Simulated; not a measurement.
# Na on Ta(110): change of the work function, part 3 of 4

How does Na on the hollow site change the work function of Ta(110) as the layer fills?

Plane-wave DFT, PBE, built-in PAW.

So far, work function, upper face (eV): step 2 (the clean slab) 4.77; step 3 (37 atoms, coverage 0.111 ML, cell 3x3) 3.13.

### 4. The covered slab, k-mesh 6×6×1, coverage 0.25 ML

System of this step: Na/Ta(110). The cell holds 17 atoms: 16 Ta and 1 Na. Its edges and angles: a = 5.733 Å, b = 5.733 Å, c = 28.006 Å, α = 90.0°, β = 90.0°, γ = 70.5°. Vacuum lies along c.

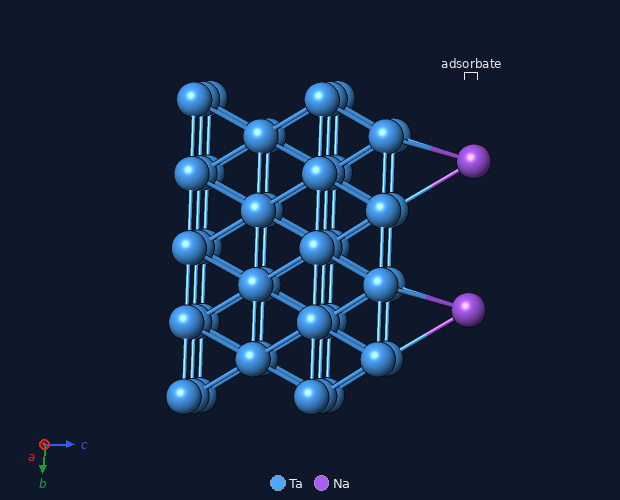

The cell of this step (tantalum blue, sodium purple). 1×2×1 cells are drawn. Some periodic images of atoms are drawn too.

Another coverage, to see how the dipoles act on each other as their distance changes.

input.yaml

```yaml
crystal:
  lattice:
    - [4.6810468914, -3.31, 0.0]
    - [4.6810468914, 3.31, 0.0]
    - [0.0, 0.0, 28.0059202928]
  atoms:
    - { symbol: Ta, position: [0.0, 0.0, 0.3213606233] }
    - { symbol: Ta, position: [0.25, 0.25, 0.4049330759] }
    - { symbol: Ta, position: [0.0, 0.0, 0.4885911609] }
    - { symbol: Ta, position: [0.25, 0.25, 0.5689081775] }
    - { symbol: Ta, position: [0.0, 0.5, 0.3213606233] }
    - { symbol: Ta, position: [0.25, 0.75, 0.4049330759] }
    - { symbol: Ta, position: [0.0, 0.5, 0.4885911609] }
    - { symbol: Ta, position: [0.25, 0.75, 0.5689081775] }
    - { symbol: Ta, position: [0.5, 0.0, 0.3213606233] }
    - { symbol: Ta, position: [0.75, 0.25, 0.4049330759] }
    - { symbol: Ta, position: [0.5, 0.0, 0.4885911609] }
    - { symbol: Ta, position: [0.75, 0.25, 0.5689081775] }
    - { symbol: Ta, position: [0.5, 0.5, 0.3213606233] }
    - { symbol: Ta, position: [0.75, 0.75, 0.4049330759] }
    - { symbol: Ta, position: [0.5, 0.5, 0.4885911609] }
    - { symbol: Ta, position: [0.75, 0.75, 0.5689081775] }
    - { symbol: Na, position: [0.42, 0.42, 0.6786393767] }
kpoints:
  mp_grid: { grid: [6, 6, 1] }
hamiltonian:
  xc: pbe
scf:
  occupations: { method: fermi_dirac, width: 0.1 }
  convergence: { dr2_threshold: 1.0e-08 }
efield:
  axis: 3
  dipole_correction: true
  ramp_position: 0.97
  ramp_width: 0.06
relax:
  f_tol: 0.02
  max_steps: 60
  constraints: [{ sites: [0, 1, 4, 5, 8, 9, 12, 13] }]
output:
  dos: { projected: true, e_range: [-8, 4] }
  write_potential: true
  write_density: true
  volumetric_format: npy
  elf: true
```

The run is started by

```console
$ dft run input.yaml --threads 4 --pin off --max-ram 16384MiB --backend cpu --events-out ev --progress --plain --runs-dir out
```

Numbers of over 12 decimals in the logs are rounded to 6 here.

What it wrote:

```text
[...]
Crystal: 17 atoms, lattice volume = 867.862 Å³
Basis set: ecut = 420 eV, 17005 PW (Γ), exchange–correlation on 80×80×384 points (8 copies of the dense FFT grid, shifted against one another)
Bands: 131, of which v1, the nominal top of the filled ones, is band 109 counted from 1 (108 counted from 0)
Symmetry: 2 space group operations
[...]
k-points: 13 of 36 (time reversal used)
[...]
SCF iter   1: F=—  HF=-160394.466452 eV  |F-HF|=—  |Δ(HF+E_count)|=         —  Δρ=5.13e-3  dr2=8.09e0  ethr=1.77e-3  p=0.740 e·Å  D=1.54e-1 V/Å  ΔV_dip=-4.32 eV  dr2_dipole=6.27e0  V_vac-E_F(+/−)=0.72/5.04 eV  ⟨swp⟩=12.7  Hψ=9057  notcnv=0
[...]
SCF iter  10: F=-160394.238235 eV  HF=-160394.238235 eV  |F-HF|=2.74e-9  |Δ(HF+E_count)|=   3.47e-8  Δρ=3.85e-7  dr2=2.39e-9  ethr=4.61e-12  p=0.519 e·Å  D=1.08e-1 V/Å  ΔV_dip=-3.03 eV  dr2_dipole=4.48e-12  V_vac-E_F(+/−)=1.75/4.78 eV  ⟨swp⟩=13.9  Hψ=13016  notcnv=0
SCF 1 converged in 10 iterations: F = -160394.238235 eV  dr2 = 2.39e-9
[...]
relax step   1: F+E_penalty+E_count = -160394.23823461 eV  Δ(F+E_penalty+E_count) = +0.000e0 eV  max|allowed force component| = 5.487e-1 eV/Å  Δτ_max = 0.0000 Å  (10 SCF iters, accepted)
[...]
SCF iter   9: F=-160394.251865 eV  HF=-160394.251865 eV  |F-HF|=8.18e-9  |Δ(HF+E_count)|=   5.36e-8  Δρ=6.48e-7  dr2=7.54e-9  ethr=4.61e-12  p=0.503 e·Å  D=1.05e-1 V/Å  ΔV_dip=-2.94 eV  dr2_dipole=2.61e-12  V_vac-E_F(+/−)=1.84/4.78 eV  ⟨swp⟩=15.0  Hψ=13636  notcnv=0
SCF 2 converged in 9 iterations: F = -160394.251865 eV  dr2 = 7.54e-9
[...]
relax step   2: F+E_penalty+E_count = -160394.25186455 eV  Δ(F+E_penalty+E_count) = -1.363e-2 eV  max|allowed force component| = 6.281e-1 eV/Å  Δτ_max = 0.1951 Å  (9 SCF iters, accepted)
[...]
SCF iter   9: F=-160394.347402 eV  HF=-160394.347402 eV  |F-HF|=2.50e-9  |Δ(HF+E_count)|=   3.64e-8  Δρ=3.36e-7  dr2=2.57e-9  ethr=4.61e-12  p=0.488 e·Å  D=1.02e-1 V/Å  ΔV_dip=-2.85 eV  dr2_dipole=1.17e-10  V_vac-E_F(+/−)=1.93/4.78 eV  ⟨swp⟩=12.8  Hψ=12434  notcnv=0
SCF 3 converged in 9 iterations: F = -160394.347402 eV  dr2 = 2.57e-9
relax step   3: F+E_penalty+E_count = -160394.34740190 eV  Δ(F+E_penalty+E_count) = -9.554e-2 eV  max|allowed force component| = 1.109e-1 eV/Å  Δτ_max = 0.1817 Å  (9 SCF iters, accepted)
[...]
relax step   4: F+E_penalty+E_count = -160394.35259152 eV  Δ(F+E_penalty+E_count) = -5.190e-3 eV  max|allowed force component| = 3.965e-2 eV/Å  Δτ_max = 0.0781 Å  (8 SCF iters, accepted)
[...]
relax step   5: F+E_penalty+E_count = -160394.35534793 eV  Δ(F+E_penalty+E_count) = -2.756e-3 eV  max|allowed force component| = 3.193e-2 eV/Å  Δτ_max = 0.0707 Å  (7 SCF iters, accepted)
[...]
relax step   6: F+E_penalty+E_count = -160394.36107975 eV  Δ(F+E_penalty+E_count) = -5.732e-3 eV  max|allowed force component| = 2.399e-2 eV/Å  Δτ_max = 0.1989 Å  (8 SCF iters, accepted)
[...]
relax step   7: F+E_penalty+E_count = -160394.36445429 eV  Δ(F+E_penalty+E_count) = -3.375e-3 eV  max|allowed force component| = 1.311e-2 eV/Å  Δτ_max = 0.1963 Å  (8 SCF iters, accepted)
[...]
relax step   8: F+E_penalty+E_count = -160394.36554998 eV  Δ(F+E_penalty+E_count) = -1.096e-3 eV  max|allowed force component| = 2.741e-2 eV/Å  Δτ_max = 0.1951 Å  (8 SCF iters, accepted)
[...]
relax step   9: F+E_penalty+E_count = -160394.36562989 eV  Δ(F+E_penalty+E_count) = -7.991e-5 eV  max|allowed force component| = 4.254e-2 eV/Å  Δτ_max = 0.0500 Å  (7 SCF iters, accepted)
SCF iter   1: F=—  HF=-160394.365850 eV  |F-HF|=—  |Δ(HF+E_count)|=         —  Δρ=1.78e-4  dr2=4.19e-4  ethr=2.19e-6  p=0.477 e·Å  D=9.95e-2 V/Å  ΔV_dip=-2.79 eV  dr2_dipole=2.26e-5  V_vac-E_F(+/−)=1.99/4.78 eV  ⟨swp⟩=3.2  Hψ=3149  notcnv=0
[...]
SCF iter   6: F=-160394.365808 eV  HF=-160394.365808 eV  |F-HF|=3.96e-9  |Δ(HF+E_count)|=   3.20e-8  Δρ=5.71e-7  dr2=6.55e-9  ethr=4.61e-12  p=0.478 e·Å  D=9.96e-2 V/Å  ΔV_dip=-2.79 eV  dr2_dipole=2.54e-10  V_vac-E_F(+/−)=1.99/4.78 eV  ⟨swp⟩=11.2  Hψ=14417  notcnv=0
SCF 10 converged in 6 iterations: F = -160394.365808 eV  dr2 = 6.55e-9
relax step  10: F+E_penalty+E_count = -160394.36580825 eV  Δ(F+E_penalty+E_count) = -1.784e-4 eV  max|allowed force component| = 8.092e-3 eV/Å  Δτ_max = 0.0202 Å  (6 SCF iters, accepted)
[...]
SCF converged after 6 iterations
Free energy (F): -160394.365808 eV
[...]
Internal energy: -160393.621403 eV  (E = F + TS)
E sigma→0 (E₀):  -160393.993606 eV
Entropy (-TS):   -0.744405 eV (-43.789 meV/atom)
Fermi energy:    4.280220 eV
Dipole field:    D = 0.099626 V/Å  (p = 0.477817 e·Å, saw-weighted, corrected)
Work function:   Φ+ = 1.9924 eV   Φ− = 4.7825 eV
[...]
--- Forces (eV/Å), atoms counted from 1 ---
  atom   1  Ta     0.00011687     0.00000000     0.40531591
  atom   2  Ta    -0.00180097     0.00000000    -0.41352551
  atom   3  Ta     0.00643967     0.00000000     0.00352044
  atom   4  Ta    -0.00242727     0.00000000     0.00483231
  atom   5  Ta     0.00001381    -0.00015886     0.41595100
  atom   6  Ta    -0.00030147    -0.03251435    -0.42356833
  atom   7  Ta     0.00354800    -0.00623151     0.00282040
  atom   8  Ta    -0.00227958     0.00120532    -0.00658890
  atom   9  Ta     0.00001381     0.00015886     0.41595100
  atom  10  Ta    -0.00030147     0.03251435    -0.42356833
  atom  11  Ta     0.00354800     0.00623151     0.00282040
  atom  12  Ta    -0.00227958    -0.00120532    -0.00658890
  atom  13  Ta    -0.00018618     0.00000000     0.43536067
  atom  14  Ta     0.00109685     0.00000000    -0.41450589
  atom  15  Ta    -0.00337905     0.00000000    -0.00282716
  atom  16  Ta    -0.00209395     0.00000000     0.00809224
  atom  17  Na     0.00026413     0.00000000    -0.00349638
  max |Σ_I F_I| component: 8.40e-6 eV/Å
--- Band table (eV; the first three rows and the last of 13) ---
  k-point 0: bands = [... 105 lower, 4.4254, 4.5539, 4.6793, 4.8025, 5.0999, 5.3229, 5.3478, 5.4154, ... 18 higher]
  k-point 1: bands = [... 105 lower, 4.2225, 4.3553, 4.6074, 4.7751, 4.8102, 4.9438, 5.0138, 5.0667, ... 18 higher]
  k-point 2: bands = [... 105 lower, 4.0089, 4.0920, 4.1051, 4.1201, 4.2250, 4.2805, 4.3531, 4.4298, ... 18 higher]
  k-point 12: bands = [... 105 lower, 4.2621, 4.3887, 4.4157, 4.4317, 4.4362, 4.4393, 4.5210, 4.6682, ... 18 higher]
--- Relaxed structure (10 steps of the walk, 10 accepted, 0 SCFs on fresh bases) ---
  F+E_penalty+E_count = -160394.36580825 eV   max|allowed force component| = 8.092e-3 eV/Å
  atoms:
    - { symbol: Ta, position: [0.0, 0.0, 0.321361] }
    - { symbol: Ta, position: [0.25, 0.25, 0.404933] }
    - { symbol: Ta, position: [-3.116839309784075e-5, -3.116839309784075e-5, 0.487758] }
    - { symbol: Ta, position: [0.251179, 0.251179, 0.570647] }
    - { symbol: Ta, position: [0.0, 0.5, 0.321361] }
    - { symbol: Ta, position: [0.250000, 0.75, 0.404933] }
    - { symbol: Ta, position: [-9.49425387299363e-5, 0.500054, 0.488795] }
    - { symbol: Ta, position: [0.246803, 0.753418, 0.569295] }
    - { symbol: Ta, position: [0.5, 0.0, 0.321361] }
    - { symbol: Ta, position: [0.75, 0.250000, 0.404933] }
    - { symbol: Ta, position: [0.500054, -9.49425387299363e-5, 0.488795] }
    - { symbol: Ta, position: [0.753418, 0.246803, 0.569295] }
    - { symbol: Ta, position: [0.5, 0.5, 0.321361] }
    - { symbol: Ta, position: [0.75, 0.75, 0.404933] }
    - { symbol: Ta, position: [0.500013, 0.500013, 0.488695] }
    - { symbol: Ta, position: [0.749036, 0.749036, 0.570659] }
    - { symbol: Na, position: [0.499550, 0.499550, 0.667932] }
```

It took 7.4 min on 4 threads of Arm Neoverse V1, shared host; peak memory 3.1 GiB; 29 min of CPU time.

Relaxation path:

```csv
step,energy less that of the first step (eV),largest force component (eV/Å)
1,0.0000,0.5487
2,-0.0136,0.6281
3,-0.1092,0.1109
4,-0.1144,0.0396
5,-0.1171,0.0319
6,-0.1228,0.0240
7,-0.1262,0.0131
8,-0.1273,0.0274
9,-0.1274,0.0425
10,-0.1276,0.0081
```

Forces are held to the 2 operations that the run works with; a distortion that breaks them can't arise in this run.

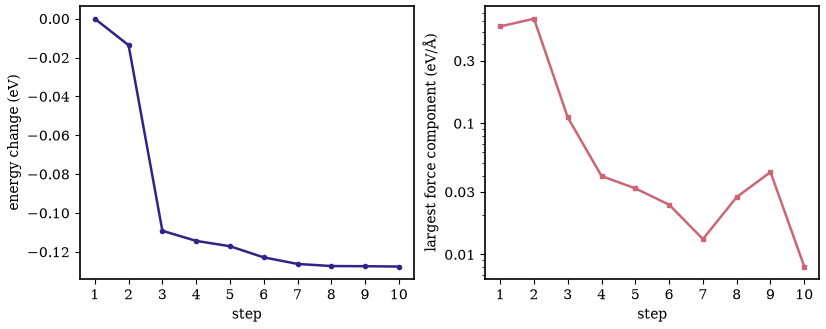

Energy and largest force along the relaxation.

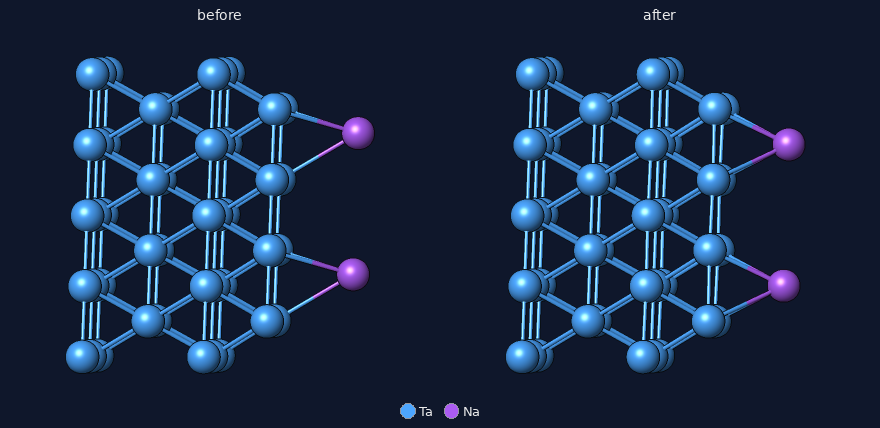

The structure before and after the relaxation, drawn at the same scale.

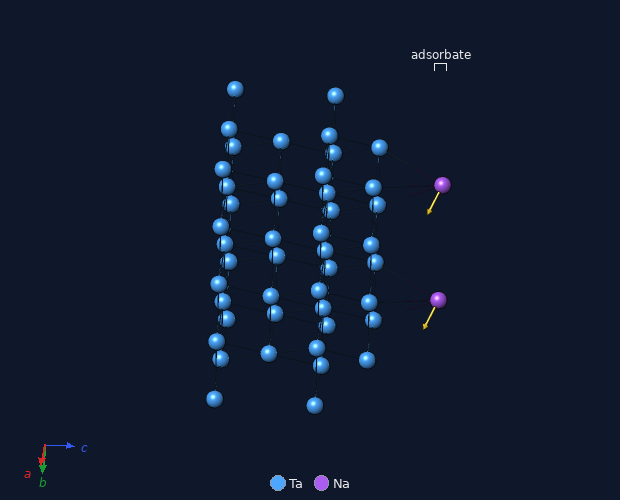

Displacements in the relaxation, exaggerated; the longest in the cell stands for 0.80 Å. 1×2×1 cells are drawn. Some periodic images of atoms are drawn too.

The atoms that moved most (Å):

```csv
atom,dx,dy,dz,length
Na17,0.745,0.000,-0.300,0.803
Ta4,0.011,0.000,0.049,0.050
Ta16,-0.009,0.000,0.049,0.050
Ta12,0.001,-0.022,0.011,0.024
Ta8,0.001,0.022,0.011,0.024
Ta3,0.000,0.000,-0.023,0.023
Ta11,0.000,0.000,0.006,0.006
Ta7,0.000,0.000,0.006,0.006
```

Final coordinates:

```xyz
17
Lattice="4.6810 -3.3100 0.0000 4.6810 3.3100 0.0000 0.0000 0.0000 28.0059" Properties=species:S:1:pos:R:3
Ta    0.0000    0.0000    9.0000
Ta    2.3405    0.0000   11.3405
Ta   -0.0003    0.0000   13.6601
Ta    2.3516    0.0000   15.9815
Ta    2.3405    1.6550    9.0000
Ta    4.6810    1.6550   11.3405
Ta    2.3403    1.6555   13.6892
Ta    4.6821    1.6769   15.9436
Ta    2.3405   -1.6550    9.0000
Ta    4.6810   -1.6550   11.3405
Ta    2.3403   -1.6555   13.6892
Ta    4.6821   -1.6769   15.9436
Ta    4.6810    0.0000    9.0000
Ta    7.0216    0.0000   11.3405
Ta    4.6812    0.0000   13.6864
Ta    7.0125    0.0000   15.9818
Na    4.6768    0.0000   18.7060
```

Numbers from this step:

| Quantity | Value |
| --- | --- |
| energy at zero smearing | -160393.9936 eV |
| work function, upper face | 1.992 eV |
| work function, lower face | 4.782 eV |
| dipole along the normal | 0.4778 e·Å |
| step between the vacuum levels | -2.790 eV |

Running mean over 2.341 Å of the planar mean; the ramp of the sawtooth is left out. The electron's electrostatic potential energy less the Fermi level by z:

```csv
z (Å),electron's electrostatic potential energy less the Fermi level (eV)
4,4.78
6,4.59
8,-5.21
10,-10.0
12,-9.97
14,-10.2
16,-10.1
18,0.915
20,1.50
22,1.98
24,1.99
```

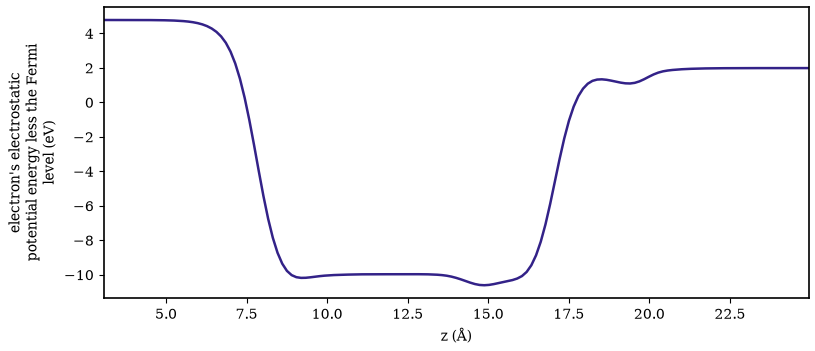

Electron's electrostatic potential energy less the Fermi level, plotted against z.

(Part 3 of 4 ends here.)

[Logs are printed without paths, hosts, clocks, repeated set-up lines and the standing remarks that a program may print on its own settings, such as how far it seeks lower states.]

[Hosts, paths, dates, database ids (printed as entryN), source tags and the programs' standing remarks are cut or masked in the printed files.]

[Maps of the electrostatic potential energy from the program leave out the sawtooth potential of an applied field or a dipole correction, so their vacuum need not be flat; planar profiles and work functions include it.]
